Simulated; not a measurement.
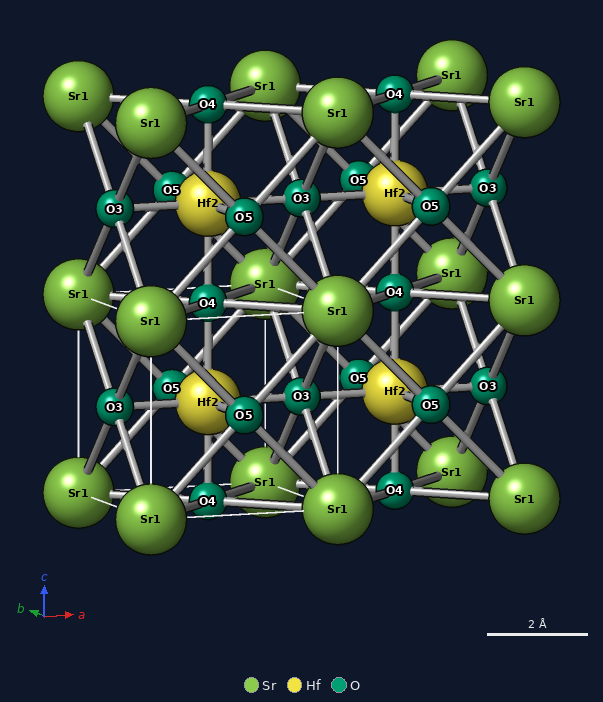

Fig. 1: The input geometry (ball-and-stick view of the cell of the calculation, repeated 2 × 1 × 2, seen slightly off an axis; atoms are numbered from 1 in the order of the input).

Single-point calculation, with input and output: SrHfO3

System: SrHfO3 (Pm-3m, 5 atoms in the cell).
Method: DFT PBEsol, spin-orbit coupling, plane waves, PAW.

It belongs to a series of runs on one base structure; here: volume × 0.96, atoms carried along. Figures and captions count atoms from 1; the log counts them from 0 in places.

### Input
```yaml
crystal:
  lattice:
    - [4.0140075565, 0.0, 0.0]
    - [0.0, 4.0140075565, 0.0]
    - [0.0, 0.0, 4.0140075565]
  atoms:
    - { symbol: Sr, position: [0.0, 0.0, 0.0] }
    - { symbol: Hf, position: [0.5, 0.5, 0.5] }
    - { symbol: O, position: [0.0, 0.5, 0.5] }
    - { symbol: O, position: [0.5, 0.5, 0.0] }
    - { symbol: O, position: [0.5, 0.0, 0.5] }
basis:
  ecutwfc: 420
  ecutrho_ratio: 4
kpoints:
  mp_grid: { grid: [6, 6, 6] }
hamiltonian:
  xc: pbesol
scf:
  occupations: { method: gaussian, width: 0.05 }
output:
  forces: true
  stress: true
  eigenvalues: true
  populations: true
  topological_invariants: true
magnetization:
  noncollinear: true
  spin_orbit: true
```

Run as:
```bash
dft run input.yaml --threads 8 --pin off --max-ram 15360MiB --backend cpu --events-out ev --progress --plain --runs-dir out
```

### The program's output
```
band count auto-derived: 82 (N_el = 54.0; filled up to band 54; 66 without output.topological_invariants, output.pair_interaction, output.eigenstates.de_dk, output.active_space.bands or, under a hybrid functional, output.transmission)
Engine: dft, aarch64-unknown-linux-gnu
Pseudopotentials: kind: paw_fr
Pseudopotential: Sr, paw_fr, valence charge 10, recommended cutoff 420 eV (normal), Sr.paw#standard-fr
Pseudopotential: Hf, paw_fr, valence charge 26, recommended cutoff 420 eV (normal), Hf.paw#standard-fr
Pseudopotential: O, paw_fr, valence charge 6, recommended cutoff 420 eV (normal), O.paw#standard-fr
Functional definition: PBEsol
  exchange = pbesol_x
  correlation = pbesol_c
non-collinear run that drives no moment, with spin-orbit: no starting moment large enough to seed its density (crystal.atoms[].spin), no starting occupations that ask for one, no magnetisation constraint and no magnetic field, so the semilocal B_xc is pinned to zero
Crystal: 5 atoms, lattice volume = 64.675 Å³
Basis set: ecut = 420 eV, 1237 PW (Γ), exchange–correlation on 54×54×54 points (8 copies of the dense FFT grid, shifted against one another)
Bands: 82, of which v1, the nominal top of the filled ones, is band 54 counted from 1 (53 counted from 0)
Symmetry: 48 space group operations + 48 with time reversal
Magnetic group: BNS 221.93 (UNI 1595), of the structure as read, at distance tolerance 4.0e-5 Å
k-points: 20 of 216
Projection manifold: j_resolved (fully-relativistic pseudo-atomic orbitals)
Non-local potential: Sr, projectors of the file, l = 0: 3, l = 1: 4, l = 2: 4
Non-local potential: Hf, projectors of the file, l = 0: 3, l = 1: 4, l = 2: 4, l = 3: 6
Non-local potential: O, projectors of the file, l = 0: 2, l = 1: 4, l = 2: 2
PAW form: soft (Blöchl's): semilocal exchange-correlation on the pseudo side does not see the compensation charge
PAW frozen core: Sr, regenerated for the run's functional, and the local potential with it (the file was generated under x = pbe(κ = 0.804, μ = 0.2195149727645171), c = pbe(β = 0.06672455060314922))
PAW frozen core: Hf, regenerated for the run's functional, and the local potential with it (the file was generated under x = pbe(κ = 0.804, μ = 0.2195149727645171), c = pbe(β = 0.06672455060314922))
PAW frozen core: O, regenerated for the run's functional, and the local potential with it (the file was generated under x = pbe(κ = 0.804, μ = 0.2195149727645171), c = pbe(β = 0.06672455060314922))
PAW one-centre angular grid: Sr, 110 points (default); XC on 64 Gauss nodes
PAW one-centre angular grid: Hf, 590 points (default); XC on 64 Gauss nodes
PAW one-centre angular grid: O, 110 points (default); XC on 64 Gauss nodes
Initial density: superposition of atomic densities (chi_scale 0.1, normalization cell, long waves kept (reshape's long-wave potential 0.00 eV rms))
Initial wavefunctions: pseudopotential atomic-orbital guess
Functional: x = pbesol(κ = 0.804, μ = 0.12345679012345678), c = pbesol(β = 0.046)
SCF iter   1: F=—  HF=-20801.883852 eV  |F-HF|=—  |Δ(HF+E_count)|=         —  Δρ=8.86e-2  dr2=4.49e0  dr2_m=0.00e0 (ungated)  ethr=3.10e-3  |M|=0.00e0 ∫|m|=0.00e0 μB  |m|>n=0.0e0 m-floor=0.0e0 τ_xc=0.0e0  β_m=0.30  ⟨swp⟩=7.7  Hψ=4202  notcnv=0  defer=114
preconditioner: auto → Resta (q_TF=auto, 2.647 Å⁻¹)  ε∞=3.6  [insulator: Δε(μ)=2.144 eV  Ē_g=19.882 eV  σ=0.050 eV  W_gap=1.00  n_scr=18 (ndim 8)  ℏωp=32.0 eV  f_vac=0.000  D(μ)=0.00/eV (n_scr^D=0)  ε∞_Penn≈3.6]
spin=Noncollinear: Resta preconditioning applied to the charge; magnetization (m_x, m_y, m_z) channels mix plain (no charge-response kernel on spin).
SCF iter   2: F=—  HF=-20800.951891 eV  |F-HF|=—  |Δ(HF+E_count)|=   9.32e-1  Δρ=4.57e-2  dr2=1.21e0  dr2_m=0.00e0 (ungated)  ethr=3.10e-3  |M|=0.00e0 ∫|m|=0.00e0 μB  |m|>n=0.0e0 m-floor=0.0e0 τ_xc=0.0e0  β_m=0.42  ⟨swp⟩=3.0  Hψ=1538  notcnv=0  defer=424
SCF iter   3: F=—  HF=-20800.652852 eV  |F-HF|=—  |Δ(HF+E_count)|=   2.99e-1  Δρ=2.03e-2  dr2=2.42e-1  dr2_m=0.00e0 (ungated)  ethr=2.24e-3  |M|=0.00e0 ∫|m|=0.00e0 μB  |m|>n=0.0e0 m-floor=0.0e0 τ_xc=0.0e0  β_m=0.55  ⟨swp⟩=2.2  Hψ=912  notcnv=0  defer=430
SCF iter   4: F=—  HF=-20800.612816 eV  |F-HF|=—  |Δ(HF+E_count)|=   4.00e-2  Δρ=5.47e-3  dr2=9.99e-3  dr2_m=0.00e0 (ungated)  ethr=4.47e-4  |M|=0.00e0 ∫|m|=0.00e0 μB  |m|>n=0.0e0 m-floor=0.0e0 τ_xc=0.0e0  β_m=0.66  ⟨swp⟩=2.5  Hψ=1512  notcnv=0  defer=430
SCF iter   5: F=—  HF=-20800.620364 eV  |F-HF|=—  |Δ(HF+E_count)|=   7.55e-3  Δρ=2.03e-3  dr2=2.35e-3  dr2_m=0.00e0 (ungated)  ethr=1.85e-5  |M|=0.00e0 ∫|m|=0.00e0 μB  |m|>n=0.0e0 m-floor=0.0e0 τ_xc=0.0e0  β_m=0.67  ⟨swp⟩=2.1  Hψ=975  notcnv=0  defer=430
SCF iter   6: F=—  HF=-20800.620215 eV  |F-HF|=—  |Δ(HF+E_count)|=   1.48e-4  Δρ=3.05e-4  dr2=4.68e-5  dr2_m=0.00e0 (ungated)  ethr=4.36e-6  |M|=0.00e0 ∫|m|=0.00e0 μB  |m|>n=0.0e0 m-floor=0.0e0 τ_xc=0.0e0  β_m=0.82  ⟨swp⟩=2.0  Hψ=1145  notcnv=0  defer=430
SCF iter   7: F=—  HF=-20800.620343 eV  |F-HF|=—  |Δ(HF+E_count)|=   1.28e-4  Δρ=1.37e-4  dr2=9.63e-6  dr2_m=0.00e0 (ungated)  ethr=8.66e-8  |M|=0.00e0 ∫|m|=0.00e0 μB  |m|>n=0.0e0 m-floor=0.0e0 τ_xc=0.0e0  β_m=0.91  ⟨swp⟩=2.0  Hψ=1340  notcnv=0  defer=430
SCF iter   8: F=—  HF=-20800.620358 eV  |F-HF|=—  |Δ(HF+E_count)|=   1.46e-5  Δρ=2.33e-5  dr2=3.96e-7  dr2_m=0.00e0 (ungated)  ethr=1.78e-8  |M|=0.00e0 ∫|m|=0.00e0 μB  |m|>n=0.0e0 m-floor=0.0e0 τ_xc=0.0e0  β_m=0.95  ⟨swp⟩=2.0  Hψ=1109  notcnv=0  defer=430
SCF iter   9: F=-20800.620358 eV  HF=-20800.620358 eV  |F-HF|=3.29e-9  |Δ(HF+E_count)|=   4.38e-7  Δρ=6.28e-6  dr2=2.09e-8  dr2_m=0.00e0 (ungated)  ethr=1.85e-10  |M|=0.00e0 ∫|m|=0.00e0 μB  |m|>n=0.0e0 m-floor=0.0e0 τ_xc=0.0e0  ⟨swp⟩=13.2  Hψ=4923  notcnv=0
Converged-ψ floor refinement (derivative, response, wavefunction or occupation consumer): ⟨swp⟩=5.7  Hψ=6619  notcnv=0
SCF 1 converged in 9 iterations: F = -20800.620358 eV  dr2 = 2.09e-8
  greatest PAW one-centre occupation: 0.999 electrons in one spin orbital (limit 2), on the Hf atom at site 1 (counted from 0), in its partial waves of l = 0
NSCF: frozen V_eff on 10 k-points
SCF converged after 9 iterations
Magnetization: |M| = 0.0000 μB,  M = (+0.0000, +0.0000, +0.0000) μB
Absolute magnetization: 0.0000 μB (∫|m|)
  site 0: m = (+0.0000, +0.0000, +0.0000) μB, |m| = 0.0000 μB  (R = 1.17 Å)
  site 1: m = (+0.0000, +0.0000, +0.0000) μB, |m| = 0.0000 μB  (R = 0.83 Å)
  site 2: m = (+0.0000, +0.0000, +0.0000) μB, |m| = 0.0000 μB  (R = 0.83 Å)
  site 3: m = (+0.0000, +0.0000, +0.0000) μB, |m| = 0.0000 μB  (R = 0.83 Å)
  site 4: m = (+0.0000, +0.0000, +0.0000) μB, |m| = 0.0000 μB  (R = 0.83 Å)
Free energy (F): -20800.620358 eV
Harris-Foulkes:  -20800.620358 eV  (|F-HF|=3.29e-9)
Internal energy: -20800.620358 eV  (E = F + TS)
E sigma→0 (E₀):  -20800.620358 eV
Fermi energy:    13.863544 eV
--- Per-component energies (eV) ---
  E_band       = -57.356117
  E_kinetic    = 1202.854138
  E_local      = -8044.473250  (includes V_loc(G=0)·N_el)
  E_nonlocal   = -888.396074
  E_hartree    = 3560.446867
  E_xc         = -692.163700
  E_vxc        = -713.923574  (∫ρ·V_xc dr)
  E_paw        = -9930.681385  (= ΣΔE_a)
  E_vpaw       = 1265.681629  (= ΣTr[D̂ρ^β])
  E_aug_tail   = 0.007344  (compensation charges beyond the density's cutoff)
  E_ewald      = -6009.711069
  E_core_change = 1.496770  (= ΣΔE_core)
  E_smearing   = -0.000000  (= −TS)
  E_closure    = -0.000000  (closes the sum)
  Σ components = -20800.620358   (vs F -20800.620358, Δ=0.00e0)
--- Forces (eV/Å), atoms counted from 1 ---
  atom   1  Sr     0.00000000     0.00000000    -0.00000000
  atom   2  Hf    -0.00000000     0.00000000     0.00000000
  atom   3  O     -0.00000000    -0.00000000     0.00000000
  atom   4  O      0.00000000    -0.00000000     0.00000000
  atom   5  O      0.00000000     0.00000000     0.00000000
  max |Σ_I F_I| component: 1.20e-28 eV/Å
--- Stress (GPa, compression-positive) ---
       13.206772       0.000000       0.000000
        0.000000      13.206772      -0.000000
        0.000000      -0.000000      13.206772
  P = ⅓ Tr σ = 13.2068 GPa (132.068 kbar)
--- Band table (eV; the first three rows and the last of 20) ---
  k-point 0: bands = ["-47.0474", "-47.0474", "-21.5945", "-21.5945", "-20.9646", "-20.9646", "-14.0856", "-14.0856", "-14.0856", "-14.0856", "-5.1723", "-5.1723", "-4.4490", "-4.4490", "-4.4490", "-4.4490", "-3.7599", "-3.7599", "-2.6067", "-2.6067", "-2.6067", "-2.6067", "2.1968", "2.1968", "2.1968", "2.1968", "2.2334", "2.2334", "3.8709", "3.8709", "3.9251", "3.9251", "3.9251", "3.9251", "3.9667", "3.9667", "9.4592", "9.4592", "10.1454", "10.1454", "10.1454", "10.1454", "10.8654", "10.8654", "10.8654", "10.8654", "10.8757", "10.8757", "11.6877", "11.6877", "12.0399", "12.0399", "12.0399", "12.0399", "15.6872", "15.6872", "15.6872", "15.6872", "15.9261", "15.9261", "16.9764", "16.9764", "16.9764", "16.9764", "17.0191", "17.0191", "20.8437", "20.8437", "20.8437", "20.8437", "21.0322", "21.0322", "21.8840", "21.8840", "21.8840", "21.8840", "27.0595", "27.0595", "27.3184", "27.3184", "27.7315", "27.7315"]
  k-point 1: bands = ["-47.0472", "-47.0472", "-21.6022", "-21.6022", "-20.9594", "-20.9594", "-14.1449", "-14.1449", "-14.0826", "-14.0826", "-5.1901", "-5.1901", "-4.4409", "-4.4409", "-4.2823", "-4.2823", "-3.6808", "-3.6808", "-2.6006", "-2.6006", "-2.5162", "-2.5162", "2.1964", "2.1964", "2.2088", "2.2088", "2.2343", "2.2343", "3.8794", "3.8794", "3.9282", "3.9282", "3.9324", "3.9324", "3.9677", "3.9677", "9.2746", "9.2746", "9.9034", "9.9034", "10.0473", "10.0473", "10.5575", "10.5575", "10.5803", "10.5803", "10.6542", "10.6542", "10.9818", "10.9818", "11.7193", "11.7193", "11.9732", "11.9732", "15.8813", "15.8813", "16.4184", "16.4184", "16.5949", "16.5949", "17.3658", "17.3658", "17.4289", "17.4289", "17.6568", "17.6568", "20.5402", "20.5402", "20.9794", "20.9794", "21.0942", "21.0942", "21.8838", "21.8838", "22.7228", "22.7228", "26.2296", "26.2296", "27.5124", "27.5124", "27.8456", "27.8456"]
  k-point 2: bands = ["-47.0466", "-47.0466", "-21.6174", "-21.6174", "-20.9493", "-20.9493", "-14.2576", "-14.2576", "-14.0767", "-14.0767", "-5.3472", "-5.3472", "-4.4246", "-4.4246", "-3.7255", "-3.7255", "-3.5719", "-3.5719", "-2.5882", "-2.5882", "-2.3392", "-2.3392", "2.1957", "2.1957", "2.2361", "2.2361", "2.2409", "2.2409", "3.8923", "3.8923", "3.9330", "3.9330", "3.9679", "3.9679", "3.9715", "3.9715", "8.3417", "8.3417", "9.6013", "9.6013", "9.8306", "9.8306", "9.9067", "9.9067", "10.0261", "10.0261", "10.1232", "10.1232", "10.2819", "10.2819", "11.5899", "11.5899", "11.9064", "11.9064", "16.2112", "16.2112", "17.9228", "17.9228", "18.1060", "18.1060", "18.2408", "18.2408", "18.3369", "18.3369", "19.1867", "19.1867", "19.8275", "19.8275", "21.0054", "21.0054", "21.0813", "21.0813", "21.8857", "21.8857", "23.4482", "23.4482", "25.3072", "25.3072", "26.5734", "26.5734", "28.0756", "28.0756"]
  k-point 19: bands = ["-47.0442", "-47.0442", "-21.6670", "-21.6670", "-20.9220", "-20.9220", "-14.4105", "-14.4105", "-14.4105", "-14.4105", "-3.9453", "-3.9453", "-3.8132", "-3.8132", "-3.0943", "-3.0943", "-3.0943", "-3.0943", "-2.8452", "-2.8452", "-2.8452", "-2.8452", "2.2469", "2.2469", "2.3164", "2.3164", "2.3164", "2.3164", "3.9821", "3.9821", "4.0243", "4.0243", "4.0243", "4.0243", "4.0715", "4.0715", "7.3676", "7.3676", "7.7789", "7.7789", "7.7789", "7.7789", "8.1563", "8.1563", "8.2239", "8.2239", "8.2239", "8.2239", "11.9203", "11.9203", "11.9385", "11.9385", "11.9385", "11.9385", "18.3472", "18.3472", "18.4093", "18.4093", "18.4093", "18.4093", "20.7142", "20.7142", "20.7142", "20.7142", "20.9125", "20.9125", "21.0928", "21.0928", "21.0928", "21.0928", "21.1080", "21.1080", "25.0882", "25.0882", "25.2781", "25.2781", "25.2781", "25.2781", "27.1829", "27.1829", "27.4146", "27.4146"]
--- Löwdin populations: 5 sites ---
  site symbol       q [e]
     0     Sr      8.2370
     1     Hf     24.9620
     2      O      6.8209
     3      O      6.8209
     4      O      6.8209
  spilling = 0.006264 (of n_electrons = 54.000000)
--- Topological invariants of the lowest 54 bands, as many as the electrons (of this functional, at the state reached) ---
  Z2 = 0;(000), z4 = 0
  bands 54 and 55 are separated throughout the zone, as estimated from the states at the SCF's k-points
  smallest direct gap kept (no minimum is searched for): 3.6473 eV, known to 8.6e-4 eV, at k = (0.0000, 0.0000, 0.0000) in reciprocal vectors
  plane       ν
  k1 = 0      0
  k1 = 1/2    0
  k2 = 0      0
  k2 = 1/2    0
  k3 = 0      0
  k3 = 1/2    0
```

### File populations.tsv
```
# site	symbol	l	j	q
# orbitals = lowdin
# n_electrons = 54.000000
# spilling = 0.006264
0	Sr	0_4S	0.5	1.949512
0	Sr	0_5S	0.5	0.321218
0	Sr	1_4P	0.5	1.989024
0	Sr	1_4P	1.5	3.977274
1	Hf	0_5S	0.5	1.954332
1	Hf	0_6S	0.5	0.495145
1	Hf	1_5P	0.5	1.995569
1	Hf	1_5P	1.5	3.986150
1	Hf	2_5D	1.5	1.018766
1	Hf	2_5D	2.5	1.517180
1	Hf	3_4F	2.5	5.997971
1	Hf	3_4F	3.5	7.996914
2	O	0_2S	0.5	1.716035
2	O	1_2P	0.5	1.707380
2	O	1_2P	1.5	3.397487
3	O	0_2S	0.5	1.716035
3	O	1_2P	0.5	1.707380
3	O	1_2P	1.5	3.397487
4	O	0_2S	0.5	1.716035
4	O	1_2P	0.5	1.707380
4	O	1_2P	1.5	3.397487
```

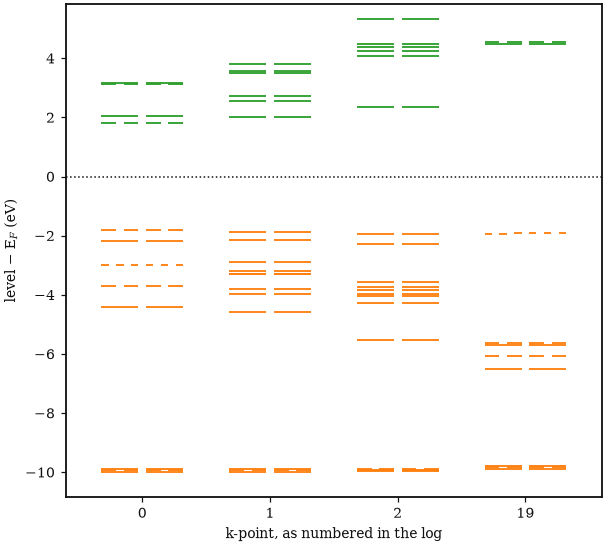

Fig. 2: Kohn–Sham levels near the Fermi level (dotted) at the few k-points that the log prints; levels within 0.02 eV of each other stand side by side. Among these points the highest filled and lowest empty levels are 3.65 eV apart, which is the gap on the mesh.

### Key numbers

```json
{"quantity": "outcome", "value": "converged"}
{"quantity": "space group (tolerance 0.01 Å)", "value": "Pm-3m (221)"}
{"quantity": "electrons treated", "value": "54"}
{"quantity": "free energy", "value": "−20800.6204 eV"}
{"quantity": "Fermi energy", "value": "13.864 eV"}
{"quantity": "gap on the k-point mesh", "value": "3.65 eV"}
{"quantity": "net moment of the cell", "value": "0.00 μB"}
{"quantity": "integrated absolute moment", "value": "0.00 μB"}
{"quantity": "pressure", "value": "13.21 GPa"}
{"quantity": "largest force (length of the vector)", "value": "under 0.001 eV/Å"}
{"quantity": "hardware", "value": "8 threads of Arm Neoverse V1, 24 GiB of memory available, shared host"}
{"quantity": "wall time", "value": "31 s (CPU time 3.6 min)"}
{"quantity": "peak memory", "value": "0.85 GiB"}
```

### Notes

The cell is under a pressure of 13.2 GPa at this level, so it is not at its equilibrium volume.
